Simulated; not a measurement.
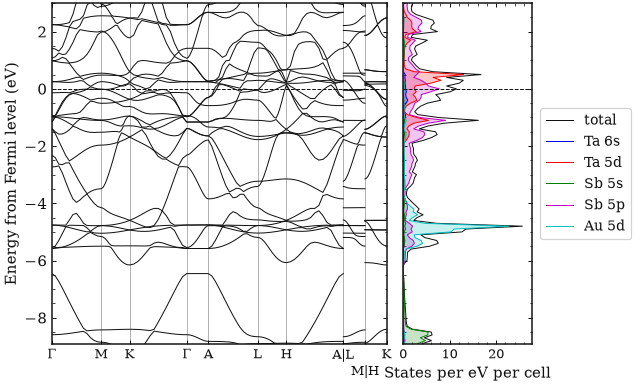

Band structure and density of states. Energies are counted from the Fermi level. The partial curves are projected on Löwdin-orthogonalised atomic shells.

What lattice type does the k path imply?

Answer. A hexagonal (primitive) lattice: the path Γ–M–K–Γ–A–L–H–A|L–M|H–K runs through the special points of its Brillouin zone.

Structure: TaSb₄Au, space group P6/mmm, 6 atoms in the cell.

Method: DFT PBE, scalar-relativistic, plane waves, PAW, no spin polarisation, 12×12×4 k mesh, 420 eV cutoff, Gaussian smearing of 0.1 eV.

Does this material conduct, going by its bands?

Answer. A metal: bands cross the Fermi level along this path.

Which levels at H lie nearest to the Fermi level?

Answer. At H the nearest levels lie 1.41 eV below and 0.12 eV above the Fermi level.

Where is the centre of the Ta 5d band?

Answer. Over the range shown, the centre of the Ta 5d weight lies 0.1 eV above the Fermi level, and about 35 % of the shell is filled.

Where is the tallest peak in the window, and which states make it?

Answer. The tallest peak in the window is at −4.8 eV; by projected weight it is Au 5d (80 %) and Sb 5p (10 %).

The structure is an invented one, so it need not be a known or stable phase. The starting guess was a poor one. Spin-orbit coupling is left out, which matters for Au and Ta. The run has no spin polarisation, and a density of states this high at the Fermi level may favour a magnetic state.

Cost: the PBE single point behind this (6 atoms in its input) took 3.2 min of wall time on one thread of Arm Neoverse V2, with a peak memory of 1.3 GiB. The command was `dft run input.yaml --threads 1 --pin off --max-ram 2560MiB --backend cpu --events-out ev --progress --plain --runs-dir out`. The host was shared, and the program was a development build.
